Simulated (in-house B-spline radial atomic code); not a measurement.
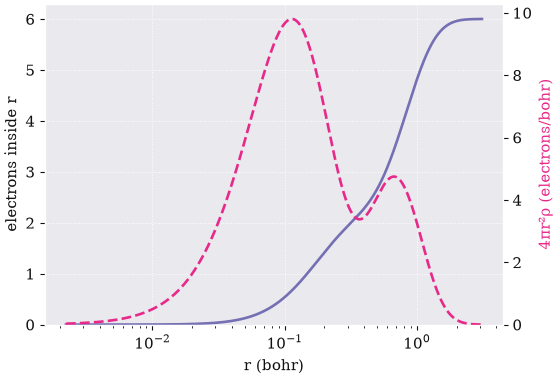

F³⁺ (Z = 9, 6 electrons) in the configuration [He] 2s2 2p2 (high spin). All numbers are computed, not measured: scalar-relativistic (spin-free one-electron X2C) revTPSS, spin-polarised, spherical fractional occupations, Fermi nucleus, basis-set limit (an in-house B-spline radial code). Radial functions and radii carry no picture-change correction.

The plot shows the number of electrons inside radius r (solid) and the radial density 4πr²ρ (dashed).

Describe it and give its main numbers.

The count levels off at 6 electrons. Half of them lie within 0.580 bohr, 90 % within 1.23 bohr and 99 % within 1.90 bohr. The radial density has a minimum at 0.37 bohr, where the count stands at 2.2; this parts the shells that the density resolves.

Time and hardware: the run behind this took 0.21 s on one thread (processor not recorded).
